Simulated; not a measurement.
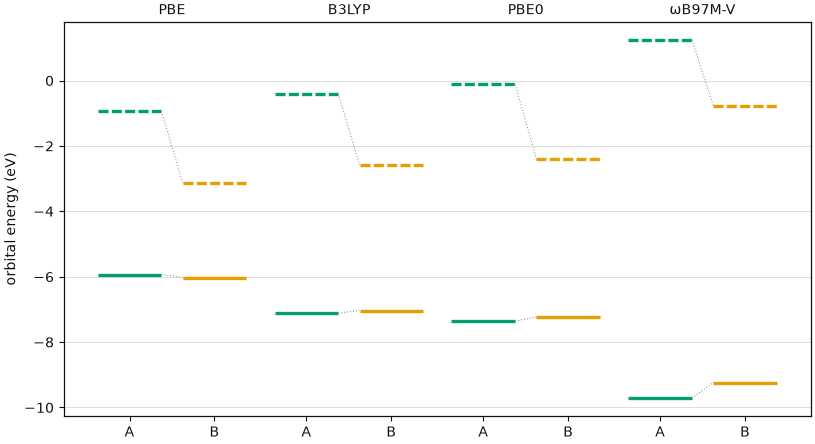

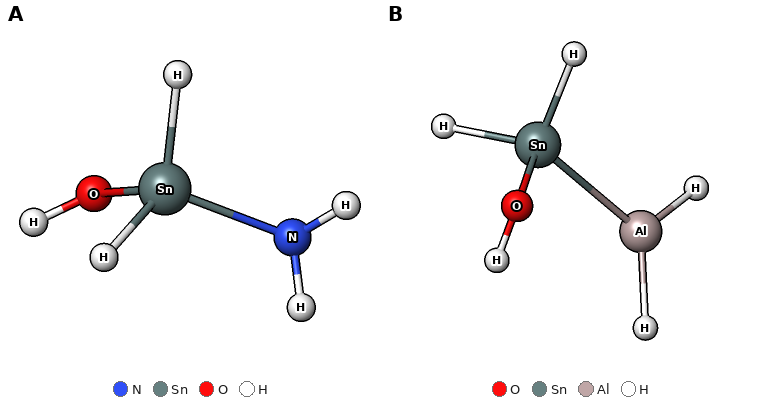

One change: A, SnNH₅O (SMILES [NH2][SnH2][OH]), becomes B, AlSnH₅O (SMILES [OH][SnH2][AlH2]). NH₂ on Sn is replaced by AlH₂. HOMO (solid) and LUMO (dashed) computed in def2-TZVPP at PBE0-D4/def2-TZVP geometries, both minima by their frequencies, gas phase. Empty levels above zero depend strongly on the basis.

Question: What does the change do to HOMO and LUMO?

Answer: PBE: the HOMO falls by 0.09 eV, the LUMO falls by 2.18 eV, and the separation goes from 5.00 to 2.90 eV. B3LYP: the HOMO rises by 0.08 eV, the LUMO falls by 2.18 eV, and the separation goes from 6.71 to 4.45 eV. PBE0: the HOMO rises by 0.13 eV, the LUMO falls by 2.27 eV, and the separation goes from 7.24 to 4.84 eV. ωB97M-V: the HOMO rises by 0.48 eV, the LUMO falls by 2.01 eV, and the separation goes from 10.96 to 8.47 eV.

Question: Do the functionals agree on the effect?

Answer: Not on every direction; the HOMO shift lies between −0.09 and 0.48 eV and the LUMO shift between −2.27 and −2.01 eV, while the separations themselves differ by up to 6.0 eV between functionals.

Known limits of this run: core potentials past krypton; spin-orbit coupling is left out, and with Sn it can shift these values.
